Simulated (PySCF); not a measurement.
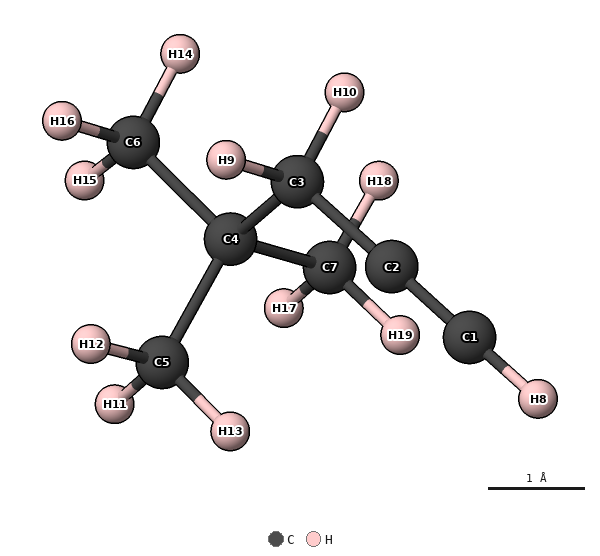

Figure 1. The structure as given in the input (ball-and-stick view, seen at a tilt; atoms are numbered from 1 in the order of the input). Bond lengths as drawn: C–C 1.20 to 1.54 Å and C–H 1.05 to 1.09 Å.

# What a change does: NMR shielding calculation on C7H12

System: C7H12, SMILES C#CCC(C)(C)C.
Method of run 1: GIAO PBE0/6-31G NMR shielding, non-relativistic, gas phase (PySCF 2.14.0).

The geometry comes from this level: GFN2-xTB. Text and figures count atoms from 1; the logs count them from 0 in places.

Input, run 1:
```
{"job": {"kind": "nmr", "xc": "PBE0", "basis": "6-31G", "pop": true, "scf": {"conv": 1e-07, "level_shift": 0.3}}, "charge": 0, "multiplicity": 1}
C      2.912735     0.980603     0.363331
C      1.751494     1.090120     0.095704
C      0.345048     1.210842    -0.225320
C     -0.420122    -0.117755    -0.058499
C     -0.316954    -0.589903     1.392542
C     -1.888027     0.114815    -0.421285
C      0.178393    -1.174864    -0.987594
H      3.932011     0.895213     0.595227
H     -0.097429     1.970008     0.426581
H      0.251742     1.557224    -1.258884
H     -0.852077    -1.527766     1.526196
H     -0.744547     0.147666     2.069145
H      0.724360    -0.742992     1.667524
H     -1.982938     0.452886    -1.451416
H     -2.454016    -0.807753    -0.312330
H     -2.333139     0.866016     0.228333
H     -0.351860    -2.118727    -0.880653
H      0.108436    -0.858642    -2.026520
H      1.227086    -1.337739    -0.749544
```

The first line tells a small driver script what to run in PySCF; the rest is the geometry in Å.

Command:
```bash
OMP_NUM_THREADS=1 python <driver script> task.json out
```

Hardware: 1 CPU thread, shared host.

Output (run 1):
```
final grid: 142920 points
cycle   1  E = -273.4686961242  dE =  7.058e-01  |g| = 2.994e-01  |ddm| = 3.804e+00
cycle   2  E = -273.4951924122  dE = -2.650e-02  |g| = 1.252e-01  |ddm| = 6.768e-01
cycle   3  E = -273.4991065805  dE = -3.914e-03  |g| = 4.309e-02  |ddm| = 1.902e-01
cycle   4  E = -273.4995437629  dE = -4.372e-04  |g| = 1.640e-02  |ddm| = 6.962e-02
cycle   5  E = -273.4996149450  dE = -7.118e-05  |g| = 3.752e-03  |ddm| = 2.040e-02
cycle   6  E = -273.4996202044  dE = -5.259e-06  |g| = 1.038e-03  |ddm| = 8.550e-03
cycle   7  E = -273.4996207203  dE = -5.159e-07  |g| = 2.599e-04  |ddm| = 3.113e-03
cycle   8  E = -273.4996207743  dE = -5.397e-08  |g| = 1.119e-04  |ddm| = 9.824e-04
level shift removed, Fock matrix diagonalised once more
converged SCF energy = -273.4996207743

GIAO shielding tensors (ppm)
atom      isotropic    diamagn.    paramagn.     s11        s22        s33       span
  0 C      131.553     287.671    -156.117     65.415     72.192    257.053    191.638
  1 C      121.055     257.018    -135.962     32.699     36.922    293.545    260.846
  2 C      167.147     243.616     -76.469    149.413    161.882    190.146     40.733
  3 C      169.114     234.482     -65.368    165.743    167.572    174.026      8.283
  4 C      172.318     247.712     -75.393    155.834    162.413    198.709     42.875
  5 C      169.412     246.499     -77.087    153.948    155.216    199.073     45.125
  6 C      172.359     247.717     -75.358    155.923    162.428    198.726     42.804
  7 H       31.498      31.799      -0.301     26.482     26.798     41.213     14.731
  8 H       30.758      29.327       1.431     25.760     30.619     35.895     10.135
  9 H       30.760      29.329       1.431     25.756     30.626     35.898     10.142
 10 H       32.022      31.778       0.244     28.245     29.690     38.129      9.884
 11 H       32.047      31.322       0.725     28.578     29.099     38.465      9.887
 12 H       30.958      31.671      -0.714     26.195     30.609     36.070      9.875
 13 H       31.948      30.562       1.386     28.156     29.491     38.196     10.040
 14 H       31.747      30.975       0.772     27.947     29.244     38.051     10.104
 15 H       31.948      30.561       1.387     28.156     29.490     38.197     10.041
 16 H       32.026      31.784       0.243     28.250     29.696     38.134      9.883
 17 H       32.051      31.327       0.725     28.582     29.102     38.470      9.888
 18 H       30.964      31.679      -0.715     26.199     30.614     36.078      9.879
```

For run 2 the input was changed thus:
```diff
-"basis": "6-31G"
-"pop": true
-"scf": {"conv": 1e-07
-"level_shift": 0.3}
+"basis": "pcSseg-1"
```

How does run 2 compare with run 1?

The total energy of run 2 is 19.8 kcal/mol lower, which measures the change of settings and not a stability. The HOMO goes from −7.44 to −7.67 eV. The LUMO goes from 1.78 to 1.06 eV. The dipole moment goes from 0.60 to 0.70 D. Of all shieldings, the largest change is that of C2, by −22.5 ppm. The SCF takes 14 iterations against 8. The basis functions go from 87 to 179.

Output (run 2):
```
coarse grid: 15048 points
cycle   1  E = -273.4201604707  dE =  6.755e-01  |g| = 4.887e-01  |ddm| = 3.867e+00
cycle   2  E = -273.4217388946  dE = -1.578e-03  |g| = 4.890e-01  |ddm| = 1.054e+00
cycle   3  E = -273.4843981604  dE = -6.266e-02  |g| = 4.489e-02  |ddm| = 4.832e-01
cycle   4  E = -273.4847353429  dE = -3.372e-04  |g| = 2.497e-02  |ddm| = 6.684e-02
cycle   5  E = -273.4848644731  dE = -1.291e-04  |g| = 1.031e-02  |ddm| = 2.733e-02
cycle   6  E = -273.4848888143  dE = -2.434e-05  |g| = 3.198e-03  |ddm| = 9.112e-03
cycle   7  E = -273.4848911797  dE = -2.365e-06  |g| = 5.184e-04  |ddm| = 2.560e-03
final grid: 142920 points
cycle   8  E = -273.5311264975  dE = -7.127e-05  |g| = 8.973e-03  |ddm| = 6.272e-02
cycle   9  E = -273.5311209438  dE =  5.554e-06  |g| = 1.012e-02  |ddm| = 1.756e-02
cycle  10  E = -273.5311470692  dE = -2.613e-05  |g| = 1.582e-03  |ddm| = 9.633e-03
cycle  11  E = -273.5311476135  dE = -5.443e-07  |g| = 5.714e-04  |ddm| = 1.610e-03
cycle  12  E = -273.5311476856  dE = -7.216e-08  |g| = 1.850e-04  |ddm| = 5.134e-04
cycle  13  E = -273.5311476939  dE = -8.251e-09  |g| = 2.867e-05  |ddm| = 1.663e-04
cycle  14  E = -273.5311476941  dE = -1.727e-10  |g| = 7.516e-06  |ddm| = 2.772e-05
converged SCF energy = -273.5311476941

GIAO shielding tensors (ppm)
atom      isotropic    diamagn.    paramagn.     s11        s22        s33       span
  0 C      109.584     258.573    -148.989     34.935     40.883    252.935    218.000
  1 C       98.550     261.054    -162.504     -1.548      3.735    293.462    295.010
  2 C      151.761     249.600     -97.838    134.235    145.402    175.647     41.411
  3 C      153.643     244.856     -91.213    149.356    153.084    158.489      9.134
  4 C      157.504     248.017     -90.513    139.410    147.128    185.975     46.565
  5 C      154.348     246.894     -92.546    137.321    138.651    187.074     49.753
  6 C      157.546     248.018     -90.472    139.506    147.143    185.990     46.484
  7 H       30.252      34.674      -4.422     24.740     25.119     40.896     16.157
  8 H       29.583      29.575       0.008     24.557     29.463     34.728     10.171
  9 H       29.585      29.575       0.010     24.554     29.470     34.732     10.178
 10 H       30.898      31.478      -0.581     27.165     28.476     37.052      9.887
 11 H       30.975      31.345      -0.370     27.563     27.874     37.486      9.923
 12 H       29.855      31.405      -1.549     25.229     29.561     34.776      9.547
 13 H       30.807      30.447       0.360     26.996     28.308     37.118     10.122
 14 H       30.624      30.562       0.062     26.879     28.026     36.965     10.086
 15 H       30.807      30.446       0.361     26.996     28.307     37.118     10.122
 16 H       30.902      31.483      -0.581     27.170     28.482     37.056      9.886
 17 H       30.979      31.349      -0.370     27.568     27.878     37.491      9.923
 18 H       29.861      31.411      -1.550     25.234     29.565     34.784      9.550
```

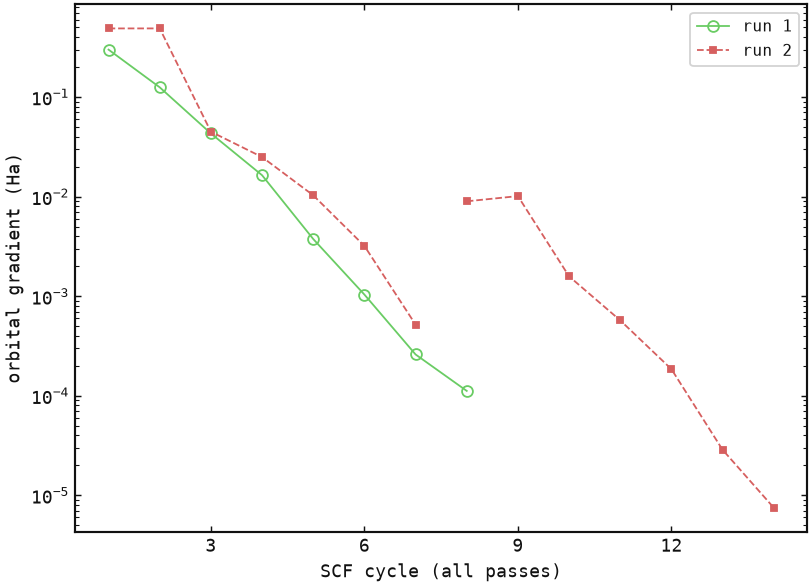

Figure 2. Convergence of the two runs: orbital gradient against the SCF cycle. A break in a curve parts two SCF passes (coarse and final grid). Run 1 takes 8 cycles in all, and run 2 takes 14.

The two runs side by side:

| quantity | run 1 | run 2 |
| --- | --- | --- |
| outcome | converged | converged |
| total energy (hartree) | −273.499621 | −273.531148 |
| HOMO (eV) | −7.44 | −7.67 |
| LUMO (eV) | 1.78 | 1.06 |
| dipole moment (D) | 0.60 | 0.70 |
| shielding of C1 (ppm) | 131.6 | 109.6 |
| shielding of C2 (ppm) | 121.1 | 98.5 |
| shielding of C3 (ppm) | 167.1 | 151.8 |
| shielding of C4 (ppm) | 169.1 | 153.6 |
| shielding of C5 (ppm) | 172.3 | 157.5 |
| shielding of C6 (ppm) | 169.4 | 154.3 |
| shielding of C7 (ppm) | 172.4 | 157.5 |
| SCF iterations | 8 | 14 |
| basis functions | 87 | 179 |
| wall time (shared host) | 11 s | 39 s |

Hardware for the timed runs behind this: one thread of Intel Xeon Platinum 8488C. The machines were shared with other jobs.
